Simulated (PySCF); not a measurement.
**HF/STO-3G run of BeH2 (SMILES [BeH2])**

What is the energy change on altering one bond length of BeH2 at HF/STO-3G? The job is set up through a Python script.

The calculation is run with PySCF 2.14.0.

3 further runs of the same task are left out: 3 set aside as unsound or not needed. Runs told in other sessions of the task aren't counted.

**1. Starting point**

BeH2 has 3 atoms, charge 0, and is taken as a singlet. SMILES: `[BeH2]`. The shape comes from GFN2-xTB, which is rough for such elements, and wasn't checked as a minimum.

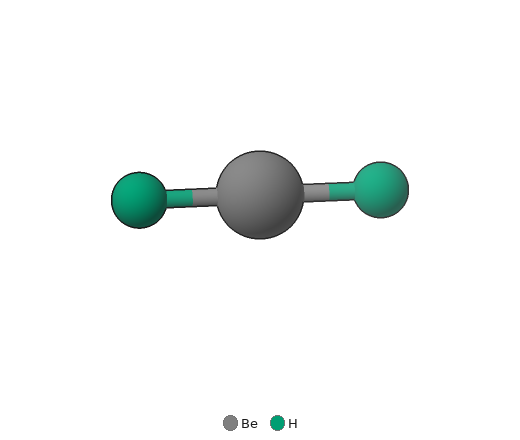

The structure, seen from a chosen angle (beryllium grey, hydrogen teal).

**2. A single-point energy at HF/STO-3G**

The input, input.xyz:

```xyz
3

Be     0.000610    -0.000320     0.000290
H      0.710620     0.942160     0.493580
H     -0.711220    -0.941840    -0.493870
```

The input, run.py:

```python
from pyscf import gto

system = gto.M(
    atom='input.xyz',
    verbose=3,
    basis='sto-3g',
    max_memory=1860,
    spin=0,
)

mf = system.RHF()
mf.conv_tol = 1e-10
mf.kernel()
if not mf.converged:
    mf = mf.newton().run(mf.mo_coeff, mf.mo_occ)

e_final = mf.e_tot
print('E(%s) = %.9f' % ('HF', e_final))
```

Launch:

```console
OMP_NUM_THREADS=1 python run.py
```

The program printed:

```text
converged SCF energy = -15.5612438709133
E(HF) = -15.561243871
```

Run time: 0.85 s. Hardware: 1 thread of Arm Neoverse V1, shared host; peak memory 0.12 GiB.

**3. The distorted shape**

The input, job.py:

```python
from pyscf import gto

mol = gto.M(
    atom='''
Be      -0.851405      -1.131300      -0.591660
H        0.710620       0.942160       0.493580
H       -1.563235      -2.072820      -1.085820
''',
    spin=0,
    max_memory=1860,
    charge=0,
    verbose=4,
    basis='sto-3g',
)

mf = mol.RHF()
mf.conv_tol = 1e-10
mf.kernel()
if not mf.converged:
    mf = mf.newton().run(mf.mo_coeff, mf.mo_occ)

energy = mf.e_tot
print(f'total energy: {energy:.8f} hartree')
```

Launch:

```console
OMP_NUM_THREADS=1 python job.py
```

The program printed:

```text
PySCF version 2.14.0

[INPUT] num. atoms = 3
[INPUT] num. electrons = 6
[INPUT] charge = 0
[INPUT] spin (= nelec alpha-beta = 2S) = 0
[INPUT] symmetry False subgroup None
[INPUT] Mole.unit = angstrom
[INPUT] Symbol           X                Y                Z      unit          X                Y                Z       unit  Magmom
[INPUT]  1 Be    -0.851405000000  -1.131300000000  -0.591660000000 AA   -1.608922271085  -2.137847164720  -1.118075358860 Bohr   0.0
[INPUT]  2 H      0.710620000000   0.942160000000   0.493580000000 AA    1.342877178638   1.780424365520   0.932731020563 Bohr   0.0
[INPUT]  3 H     -1.563235000000  -2.072820000000  -1.085820000000 AA   -2.954086018334  -3.917062105521  -2.051902420575 Bohr   0.0

nuclear repulsion = 2.53577187453084
number of shells = 5
number of NR pGTOs = 21
number of NR cGTOs = 7
basis = sto-3g
ecp = {}

******** <class 'pyscf.scf.hf.RHF'> ********
method = RHF
initial guess = minao
damping factor = 0
level_shift factor = 0
DIIS = <class 'pyscf.scf.diis.CDIIS'>
diis_start_cycle = 1
diis_space = 8
diis_damp = 0
SCF conv_tol = 1e-10
SCF conv_tol_grad = None
SCF max_cycles = 50
direct_scf = True
direct_scf_tol = 1e-13
Set gradient conv threshold to 1e-05
Initial guess from minao.
init E= -15.1236908577411
  HOMO = -0.128531837140485  LUMO = 0.0243038289108548  gap/eV = 4.15887
cycle= 1 E= -15.2378796898484  delta_E= -0.114  |g|= 0.248  |ddm|= 1.72
  HOMO = -0.167364640775065  LUMO = 0.129943036334429  gap/eV = 8.09015
cycle= 2 E= -15.2877700164346  delta_E= -0.0499  |g|= 0.124  |ddm|= 0.891
  HOMO = -0.21474092919446  LUMO = 0.109954741933777  gap/eV = 8.83542
cycle= 3 E= -15.3028947094639  delta_E= -0.0151  |g|= 0.0365  |ddm|= 0.42
  HOMO = -0.22063231046681  LUMO = 0.120534831313371  gap/eV = 9.28363
cycle= 4 E= -15.3041551771269  delta_E= -0.00126  |g|= 0.00423  |ddm|= 0.0981
  HOMO = -0.216649662077702  LUMO = 0.120816941383466  gap/eV = 9.18293
cycle= 5 E= -15.3041734405758  delta_E= -1.83e-05  |g|= 0.000367  |ddm|= 0.011
  HOMO = -0.216517256072872  LUMO = 0.120789418192189  gap/eV = 9.17858
cycle= 6 E= -15.3041735840486  delta_E= -1.43e-07  |g|= 1.15e-05  |ddm|= 0.00115
  HOMO = -0.216503582853648  LUMO = 0.12077485557362  gap/eV = 9.17781
cycle= 7 E= -15.3041735841184  delta_E= -6.98e-11  |g|= 3.43e-06  |ddm|= 4.21e-05
  HOMO = -0.216507876101375  LUMO = 0.120777021945109  gap/eV = 9.17799
Extra cycle  E= -15.3041735841283  delta_E= -9.94e-12  |g|= 1.61e-06  |ddm|= 1.4e-05
converged SCF energy = -15.3041735841283
total energy: -15.30417358 hartree
```

It took 0.83 s on 1 thread of Arm Neoverse V1, shared host; peak memory 0.12 GiB.

**4. What came out**

At HF/STO-3G:

| quantity | value |
| --- | --- |
| first shape: total energy | -15.56124 Eh |
| first shape: dipole moment | 0.00 D |
| first shape: HOMO energy | -11.76 eV |
| first shape: LUMO energy | 5.73 eV |
| first shape: HOMO–LUMO gap | 17.49 eV |
| distorted shape: total energy | -15.30417 Eh |
| distorted shape: dipole moment | 0.59 D |
| distorted shape: HOMO energy | -5.89 eV |
| distorted shape: LUMO energy | 3.29 eV |
| distorted shape: HOMO–LUMO gap | 9.18 eV |
| energy change with the Be1–H2 bond stretched from 1.279 to 2.814 Å | 6.995 eV |

What this shows: One bond (distorted shape) is far stretched, which a spin-restricted single reference describes badly; a broken-symmetry solution may lie lower. With the Be1–H2 bond stretched from 1.279 to 2.814 Å the energy rises by 7.00 eV (675 kJ/mol). The first shape isn't relaxed at this level, so the change isn't measured from a minimum. A restricted reference can't describe the breaking bond well at this length. The minimal basis adds a large error of its own.
